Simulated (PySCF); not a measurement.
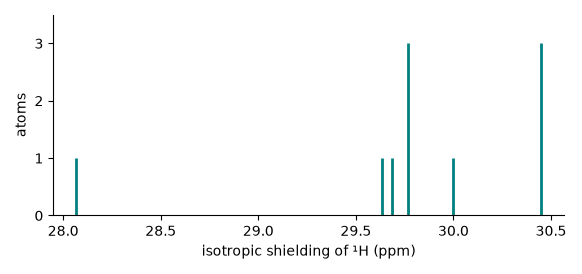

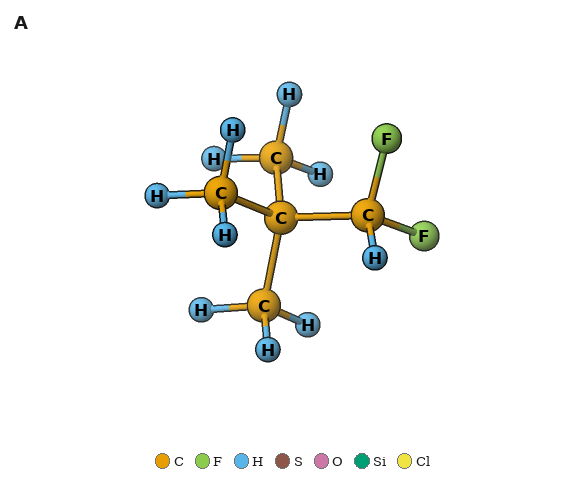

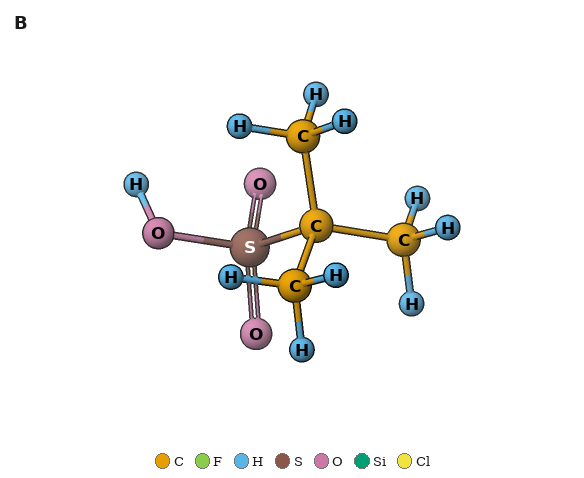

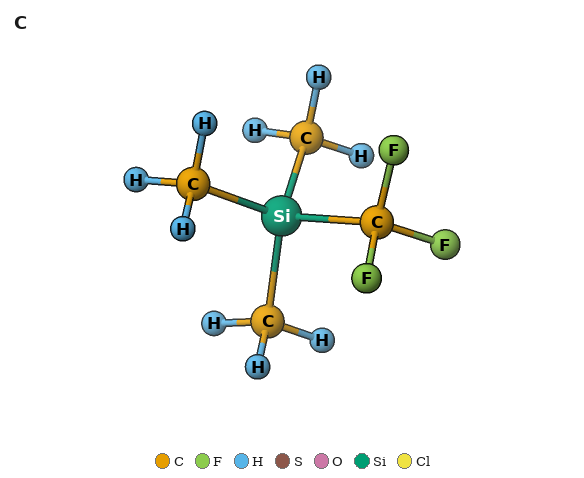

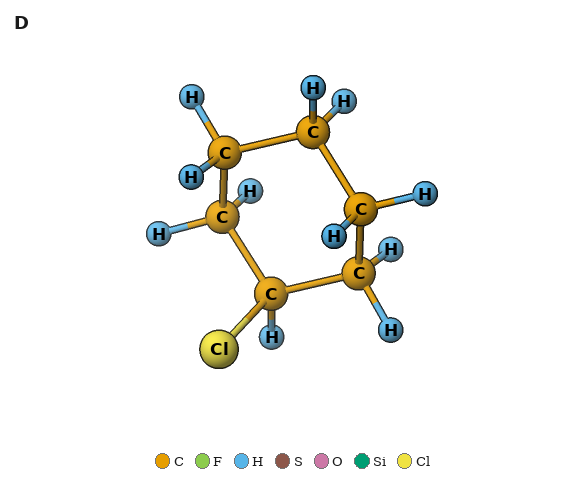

The sticks are computed shieldings of one of the molecules, for one fixed geometry (PBE0-D3(BJ)/def2-SVP) with near-equal lines merged to their mean. Low shielding means a high chemical shift. Method: GIAO PBE0/cc-pVDZ NMR shielding, non-relativistic, gas phase (PySCF 2.14.0).

Which molecule gives this pattern?

B, `CC(C)(C)S(=O)(=O)O`. Its 10 H atoms give lines at 28.07, 29.63, 29.69, 29.77 (3 atoms), 30.00, 30.45 (3 atoms) ppm.

Timing: 4 timed runs behind this (PBE0/cc-pVDZ NMR shielding; inputs of 17 to 18 atoms) took 16 to 65 s of wall time each, on one thread (processor not recorded).
